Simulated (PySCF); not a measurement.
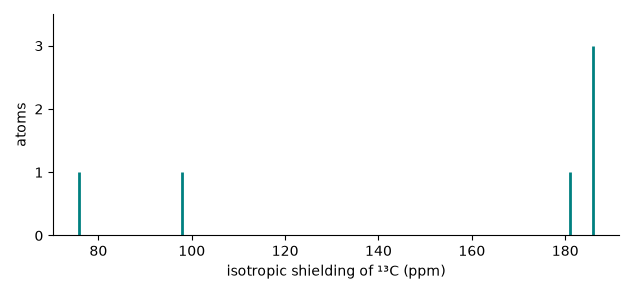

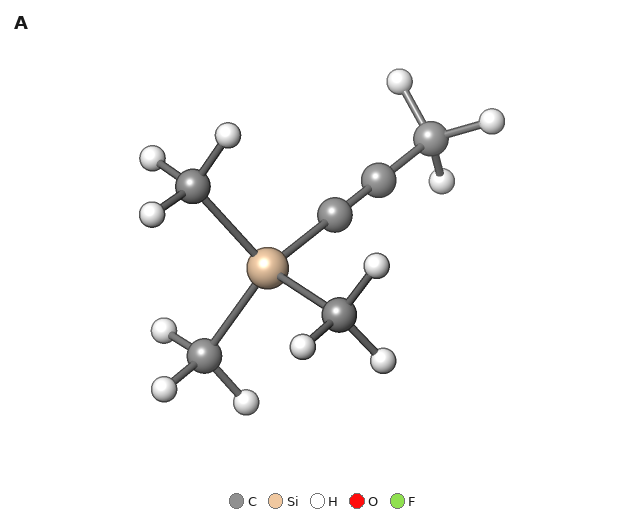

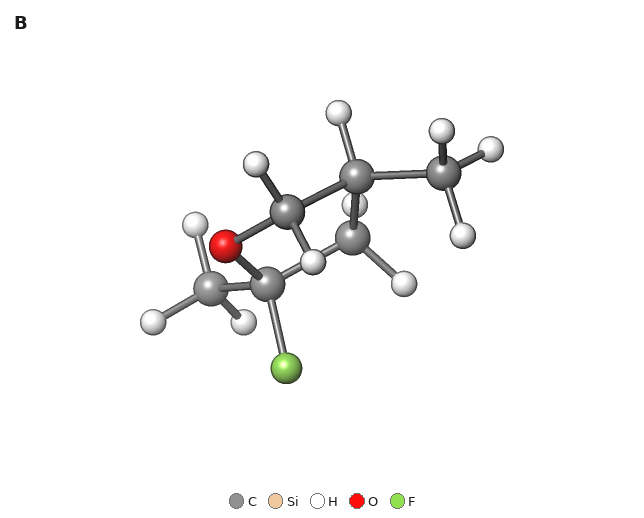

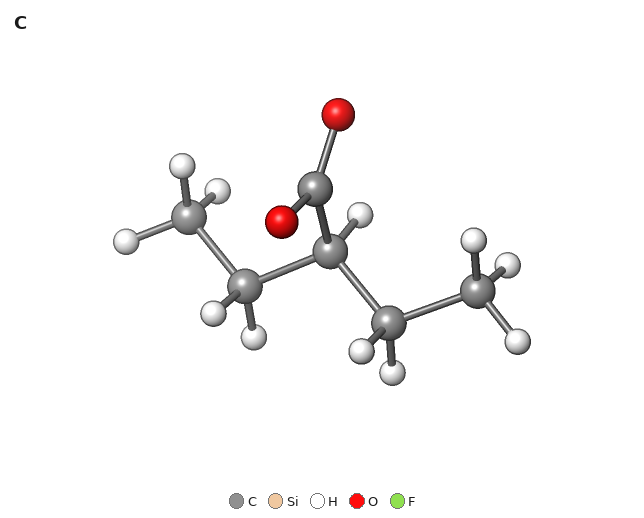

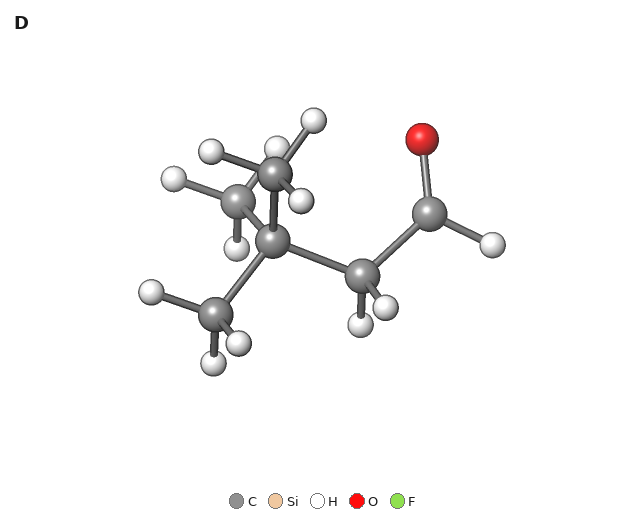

The sticks are computed shieldings of one of the molecules, for one fixed geometry (GFN2-xTB) with near-equal lines merged to their mean. Low shielding means a high chemical shift. Method: GIAO PBE0/pcSseg-1 NMR shielding, non-relativistic, gas phase (PySCF 2.14.0).

Which molecule gives this pattern?

A, `CC#C[Si](C)(C)C`. Its 6 C atoms give lines at 75.8, 97.9, 181.1, 186.0 (3 atoms) ppm.

The geometry is semi-empirical. Around Si such bond lengths and angles can be off by a tenth of an ångström or more and by several degrees, and values that hang on the shape move with them.

Cost: 4 timed runs behind this (PBE0/pcSseg-1 NMR shielding; inputs of 19 atoms) took 23 to 38 s of wall time each, on one thread of various AMD EPYC and Intel Xeon processors. The hosts were shared with other jobs, which can slow a run.
